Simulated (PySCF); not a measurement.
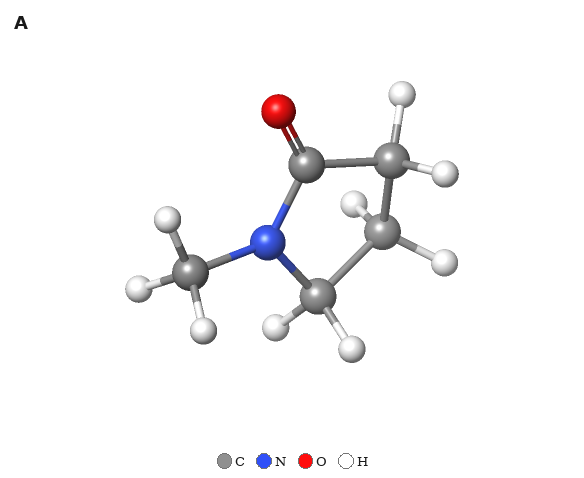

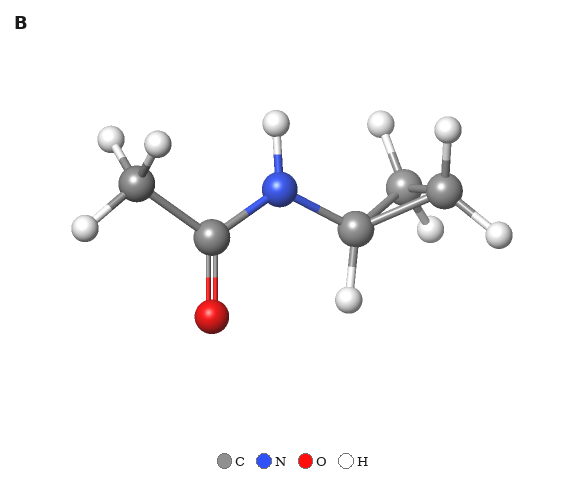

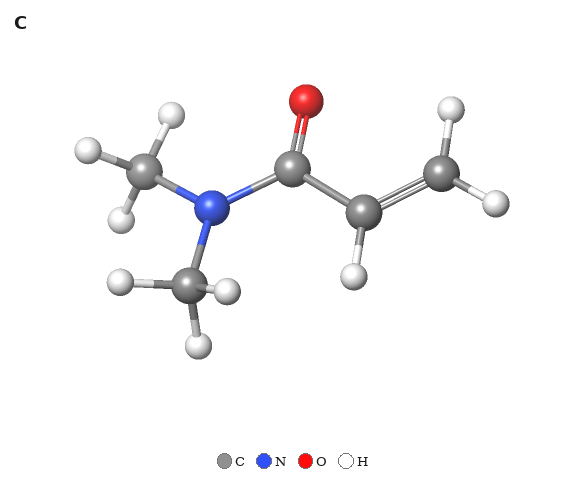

3 stationary structures of one formula. Geometries: PBE0-D3(BJ)/def2-SVP. Electronic energies: PBE0-D3(BJ)/def2-SVP (PySCF 2.14.0), without zero-point energy. No frequency run is at hand to confirm each as a minimum. Each is one conformer, not always the lowest.

Are they conformers, stereoisomers or constitutional isomers?

Answer. They are constitutional isomers of C5H9NO: A `CN1CCCC1=O`, B `CC(=O)NC1CC1`, C `C=CC(=O)N(C)C`.

Rank them by energy, lowest first.

Answer. A is lowest; B lies 24.3 kcal/mol above it, C lies 29.5 kcal/mol above it.

Run times: 3 timed runs behind this (PBE0-D3(BJ)/def2-SVP geometry optimisation; inputs of 16 atoms) needed 31 to 68 s of wall time each, on one thread (processor not recorded).
